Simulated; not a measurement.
Input

```
crystal:
  periodic: [false, false, false]
  atoms:
    - symbol: C
      position_ang: [-0.089478, 0.459116, 1.102250]
    - symbol: B
      position_ang: [0.890804, 1.438501, 1.084676]
    - symbol: Cl
      position_ang: [-2.490507, -1.939636, 1.148362]
    - symbol: In
      position_ang: [0.079495, -1.653893, 1.882445]
    - symbol: In
      position_ang: [-2.216963, 0.615695, 0.359029]
    - symbol: H
      position_ang: [1.729776, 2.276776, 1.069723]
basis:
  gaussian: {orbitals: def2-TZVPD}
magnetization: {spin_polarized: true, initial_magnetization: 1}
hamiltonian: {xc: pbe0}
output: {forces: true, orbitals: {seedname: orbitals}}
```

Command:

```sh
dft run input.yaml --threads 2 --pin off --max-ram 4350MiB --events-out events.jsonl --progress --plain --runs-dir runs
```

Geometry: B3LYP-D3(BJ)/def2-SVP; core potentials replace the inner electrons of In.

All numbers below come from an electronic-structure code, isolated molecule in a Gaussian basis; Kohn-Sham density functional theory, functional PBE0.

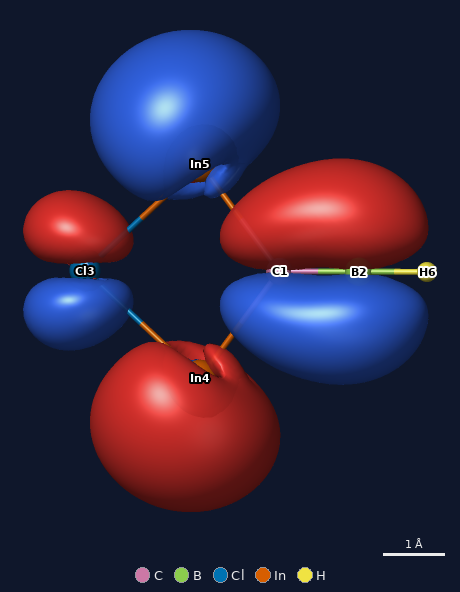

CHBClIn$_{2}$ (SMILES [BH][C]1[In][Cl]->[In]1) (doublet). The LUMO (β) at ±0.06 Å⁻³ᐟ² (blue and red are the two phases), seen at a tilt.

Where does this orbital lie, and at what energy?

Its weight (Hirshfeld) is mainly on In4 (about 25 %), In5 (about 25 %), C1 (about 20 %), B2 (about 20 %) and Cl3 (about 10 %); it is symmetric in the molecular plane (an in-plane orbital: σ, lone-pair or in-plane π type). Its energy is −4.07 eV.

The run behind this (6 atoms in its input) took 36 s (wall time) on 2 threads of Arm Neoverse V1. The host was shared, and the program was a development build.
